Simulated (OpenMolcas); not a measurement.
## Excited-state calculation, with input and output: C₃H₄O (part 1 of 2)

System: C₃H₄O.
Method: CASSCF/6-31G* (OpenMolcas 26.06).

The geometry comes from this level: PBE0-D4/def2-TZVP.

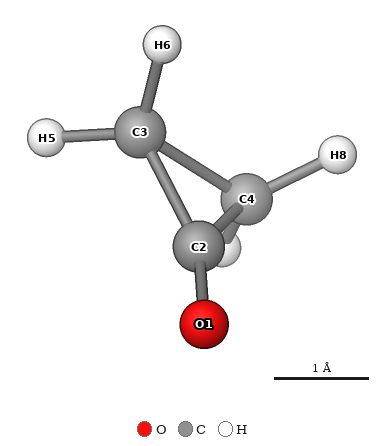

**Figure 1.** The structure as given in the input (ball-and-stick view, seen at a tilt; atoms are numbered from 1 in the order of the input). Bond lengths as drawn: C–C 1.46 to 1.56 Å, C–H 1.09 Å and C–O 1.19 Å.

Input:
```
&GATEWAY
  BASISSET
  O.6-31G*....
  O1 -1.866360 0.508710 0.864370 angstrom
  End of Basis
  BASISSET
  C.6-31G*....
  C2 -0.817550 0.222830 0.378650 angstrom
  C3 0.531030 0.648400 0.010540 angstrom
  C4 0.011210 -0.796200 -0.261680 angstrom
  End of Basis
  BASISSET
  H.6-31G*....
  H5 0.656030 1.307070 -0.842670 angstrom
  H6 1.269970 0.777560 0.794590 angstrom
  H7 -0.199200 -1.069440 -1.290510 angstrom
  H8 0.414850 -1.598930 0.346710 angstrom
  End of Basis

&SEWARD

&RASSCF
  FILEORB=$CurrDir/step1.ScfOrb
  SPIN=1
  NACTEL=6 0 0
  INACTIVE=12
  RAS2=5
  CIROOT=2 2 1
  ORBLISTING=NoCore
  ORBAPPEAR=Compact
```

Command:
```bash
export MOLCAS_MEM=1860
pymolcas step2.inp > step2.log
```

Output:
```
--- Start Module: gateway ---

                                              &GATEWAY

                       available to each process: 1.9 GB of memory, 1 thread

++    Symmetry information:
      ---------------------

                    Character Table for C1

                             E
                    a        1  x, y, xy, Rz, z, xz, Ry, yz, Rx, I
--

++    Basis set information:
      ----------------------

      Basis set label: O.6-31G**....

      Electronic valence basis set:
      ------------------
      Associated Effective Charge   8.000000 au
      Associated Actual Charge      8.000000 au
      Nuclear Model: Point charge

      Shell  nPrim  nBasis  Cartesian Spherical Contaminant
         s      10       3        X
         p       4       2        X
         d       1       1        X

      Basis set label: C.6-31G**....

      Electronic valence basis set:
      ------------------
      Associated Effective Charge   6.000000 au
      Associated Actual Charge      6.000000 au
      Nuclear Model: Point charge

      Shell  nPrim  nBasis  Cartesian Spherical Contaminant
         s      10       3        X
         p       4       2        X
         d       1       1        X

      Basis set label: H.6-31G....

      Electronic valence basis set:
      ------------------
      Associated Effective Charge   1.000000 au
      Associated Actual Charge      1.000000 au
      Nuclear Model: Point charge

      Shell  nPrim  nBasis  Cartesian Spherical Contaminant
         s       4       2        X
--

++    Molecular structure info:
      -------------------------

                    ************************************************
                    **** Cartesian Coordinates / bohr, angstrom ****
                    ************************************************

     Center  Label                x              y              z                     x              y              z
        1      O1              -3.526909       0.961323       1.633423             -1.866360       0.508710       0.864370
        2      C2              -1.544946       0.421088       0.715545             -0.817550       0.222830       0.378650
        3      C3               1.003501       1.225298       0.019918              0.531030       0.648400       0.010540
        4      C4               0.021184      -1.504600      -0.494504              0.011210      -0.796200      -0.261680
        5      H5               1.239717       2.470004      -1.592416              0.656030       1.307070      -0.842670
        6      H6               2.399895       1.469375       1.501557              1.269970       0.777560       0.794590
        7      H7              -0.376433      -2.020949      -2.438710             -0.199200      -1.069440      -1.290510
        8      H8               0.783953      -3.021540       0.655187              0.414850      -1.598930       0.346710

                    ***************************************
                    *    InterNuclear Distances / bohr    *
                    ***************************************

               1 O1            2 C2            3 C3            4 C4            5 H5            6 H6
    1 O1       0.000000
    2 C2       2.250007        0.000000
    3 C3       4.816399        2.761383        0.000000
    4 C4       4.816410        2.761386        2.946510        0.000000
    5 H5       5.950032        4.156812        2.050539        4.299734        0.000000
    6 H6       5.950002        4.156741        2.050548        4.299658        3.452527        0.000000
    7 H7       5.949933        4.156716        4.299674        2.050526        4.847352        5.951141
    8 H8       5.950098        4.156813        4.299698        2.050539        5.951176        4.847260

               7 H7            8 H8
    7 H7       0.000000
    8 H8       3.452518        0.000000

                    *******************************************
                    *    InterNuclear Distances / angstrom    *
                    *******************************************

               1 O1            2 C2            3 C3            4 C4            5 H5            6 H6
    1 O1       0.000000
    2 C2       1.190653        0.000000
    3 C3       2.548729        1.461261        0.000000
    4 C4       2.548735        1.461262        1.559226        0.000000
    5 H5       3.148621        2.199690        1.085098        2.275321        0.000000
    6 H6       3.148605        2.199653        1.085103        2.275281        1.826998        0.000000
    7 H7       3.148569        2.199639        2.275289        1.085092        2.565108        3.149208
    8 H8       3.148656        2.199691        2.275302        1.085099        3.149227        2.565060

               7 H7            8 H8
    7 H7       0.000000
    8 H8       1.826994        0.000000

                    **************************************
                    *    Valence Bond Angles / degree    *
                    **************************************
                          Atom centers                 Phi
                      1 O1       2 C2       3 C3       147.76
                      1 O1       2 C2       4 C4       147.76
                      3 C3       2 C2       4 C4        64.49
                      2 C2       3 C3       4 C4        57.76
                      2 C2       3 C3       5 H5       118.76
                      2 C2       3 C3       6 H6       118.76
                      4 C4       3 C3       5 H5       117.61
                      4 C4       3 C3       6 H6       117.61
                      5 H5       3 C3       6 H6       114.67
                      2 C2       4 C4       3 C3        57.76
                      2 C2       4 C4       7 H7       118.76
                      2 C2       4 C4       8 H8       118.76
                      3 C3       4 C4       7 H7       117.61
                      3 C3       4 C4       8 H8       117.61
                      7 H7       4 C4       8 H8       114.67

           ***************************************************************
           *              Valence Dihedral Angles / degree               *
           ***************************************************************
                    Atom centers                       Phi1     Phi2     Theta
           1 O1       2 C2       3 C3       4 C4        147.76    57.76  -180.00
           1 O1       2 C2       3 C3       5 H5        147.76   118.76   -73.80
           1 O1       2 C2       3 C3       6 H6        147.76   118.76    73.81
           4 C4       2 C2       3 C3       5 H5         64.49   118.76   106.20
           4 C4       2 C2       3 C3       6 H6         64.49   118.76  -106.19
           1 O1       2 C2       4 C4       3 C3        147.76    57.76   180.00
           1 O1       2 C2       4 C4       7 H7        147.76   118.76    73.80
           1 O1       2 C2       4 C4       8 H8        147.76   118.76   -73.81
           3 C3       2 C2       4 C4       7 H7         64.49   118.76  -106.19
           3 C3       2 C2       4 C4       8 H8         64.49   118.76   106.19
           2 C2       3 C3       4 C4       7 H7         57.76   117.61   108.18
           2 C2       3 C3       4 C4       8 H8         57.76   117.61  -108.18
           5 H5       3 C3       4 C4       7 H7        117.61   117.61    -0.00
           5 H5       3 C3       4 C4       8 H8        117.61   117.61   143.63
           6 H6       3 C3       4 C4       7 H7        117.61   117.61  -143.64
           6 H6       3 C3       4 C4       8 H8        117.61   117.61    -0.00
           2 C2       4 C4       3 C3       5 H5         57.76   117.61  -108.18
           2 C2       4 C4       3 C3       6 H6         57.76   117.61   108.18
--

            Nuclear Potential Energy            109.32271530 au

--- Stop Module: gateway /rc=_RC_ALL_IS_WELL_ ---

--- Start Module: seward ---

                                              &SEWARD

                       available to each process: 1.9 GB of memory, 1 thread

               SEWARD will generate:
                  Multipole Moment integrals up to order  2
                  Kinetic Energy integrals
                  Nuclear Attraction integrals (point charge)
                  One-Electron Hamiltonian integrals
                  Velocity integrals
                  Orbital angular momentum around ( -1.0455   0.2850   0.4842 )
                  Velocity quadrupole around ( -1.0455   0.2850   0.4842 )
                  Two-Electron Repulsion integrals

                   Integrals are discarded if absolute value <: 1.00E-14
                   Integral cutoff threshold is set to       <: 1.00E-16

            Nuclear Potential Energy            109.32271530 au

      Basis set specifications :
      Symmetry species         a
      Basis functions           68

--- Stop Module: seward /rc=_RC_ALL_IS_WELL_ ---
--- Module seward spent 1 second ---

--- Start Module: rasscf ---

                                              &RASSCF

                       available to each process: 1.9 GB of memory, 1 thread

      Header of the ONEINT file:
      --------------------------

      OrdInt status: non-squared

      Cartesian coordinates in angstrom:
      -----------------------------------------------------
      No.  Label        X            Y            Z
      -----------------------------------------------------
       1   O1        -1.86636000   0.50871000   0.86437000
       2   C2        -0.81755000   0.22283000   0.37865000
       3   C3         0.53103000   0.64840000   0.01054000
       4   C4         0.01121000  -0.79620000  -0.26168000
       5   H5         0.65603000   1.30707000  -0.84267000
       6   H6         1.26997000   0.77756000   0.79459000
       7   H7        -0.19920000  -1.06944000  -1.29051000
       8   H8         0.41485000  -1.59893000   0.34671000
      -----------------------------------------------------
      Nuclear repulsion energy =  109.32271530

++    Wave function specifications:
      -----------------------------

      Number of closed shell electrons          24
      Number of electrons in active shells       6
      Max number of holes in RAS1 space          0
      Max nr of electrons in RAS3 space          0
      Number of inactive orbitals               12
      Number of active orbitals                  5
      Number of secondary orbitals              51
      Spin quantum number                      0.0
      State symmetry                             1
--

++    Orbital specifications:
      -----------------------

      Symmetry species                           1
                                                 a
      Frozen orbitals                            0
      Inactive orbitals                         12
      Active orbitals                            5
      RAS1 orbitals                              0
      RAS2 orbitals                              5
      RAS3 orbitals                              0
      Secondary orbitals                        51
      Deleted orbitals                           0
      Number of basis functions                 68
--

++    CI expansion specifications:
      ----------------------------

      Number of CSFs                            50
      Number of spin combinations               55
      Number of determinants                   100
      Number of root(s) required                 2
      Root chosen for geometry opt.              2
      CI roots used                              1     2
      weights                                0.500 0.500
      highest root included in the CI            2
      max. size of the explicit Hamiltonian     50
--

++    Optimization specifications:
      ----------------------------

      RASSCF algorithm: Conventional
      Maximum number of macro iterations       200
      Maximum number of SX iterations          100
      Threshold for RASSCF energy            1.000E-08
      Threshold for max MO rotation          1.000E-01
      Threshold for max BLB element          1.000E-04
      Level shift parameter                  5.000E-01
      Make Quasi-Newton update
--

      The MO-coefficients are taken from the file:
      step1.ScfOrb
      Title: SCF orbitals

      Total molecular charge    0.00

      ************************************************************************************************************************
      *                                            Wave function control section                                             *
      ************************************************************************************************************************

                                         RASSCF iterations: Energy and convergence statistics
                                         ----------------------------------------------------
```

Timing: the OpenMolcas run behind this (8 atoms in its input) took 7.2 s on one thread of Arm Neoverse V1. The host was shared with other jobs.
